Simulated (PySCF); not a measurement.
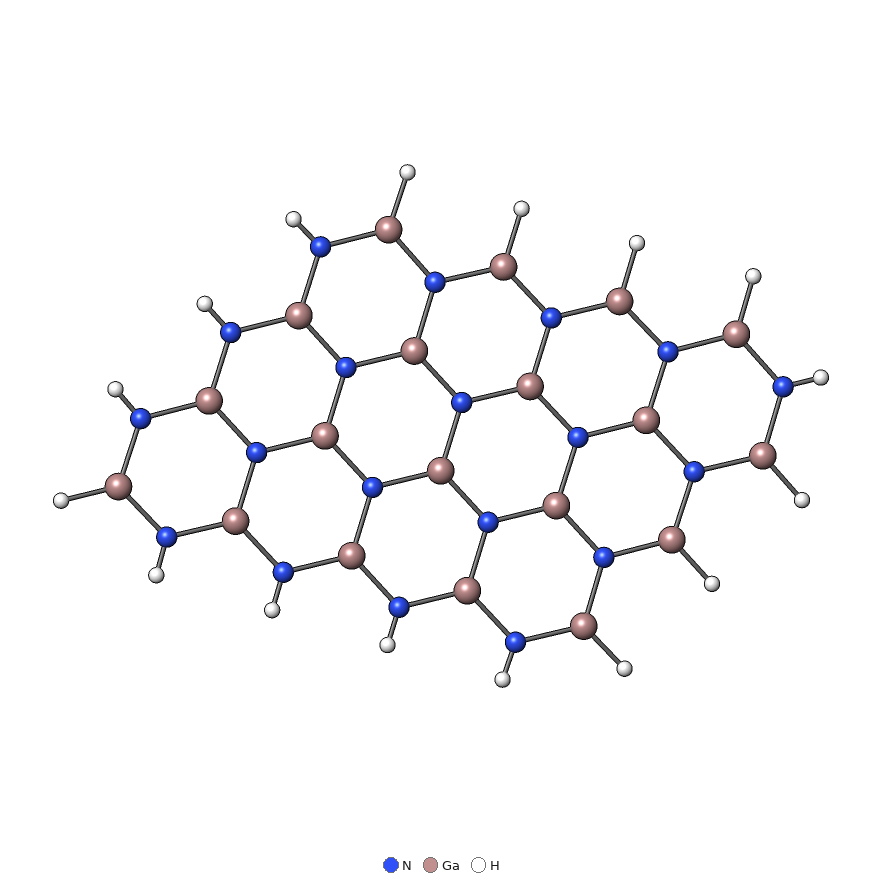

The computed structure is the end point of a GFN2-xTB optimisation. No frequency run is at hand to confirm it as a minimum. Method: PBE/def2-SVP, gas phase (PySCF 2.14.0). Excitations: vertical, linear response.

What does the calculation give?

The species is Ga₁₉H₁₆N₁₉.
- dipole moment: 2.95 D
- HOMO energy (Kohn–Sham orbital): −5.26 eV
- LUMO energy (Kohn–Sham orbital): −2.05 eV
- HOMO–LUMO gap: 3.21 eV
- mean static polarisability: 665.5 bohr³
- lowest vertical singlet excitation: 3.22 eV
- its oscillator strength: 0.000

The geometry is semi-empirical. Around Ga such bond lengths and angles can be off by a tenth of an ångström or more and by several degrees, and values that hang on the shape move with them.

The TDDFT PBE/def2-SVP run behind this (54 atoms in its input) took 3.3 min on 4 threads of Intel Xeon Platinum 8259CL, with a peak memory of 3.2 GiB. The host was shared with other jobs, which can slow a run.
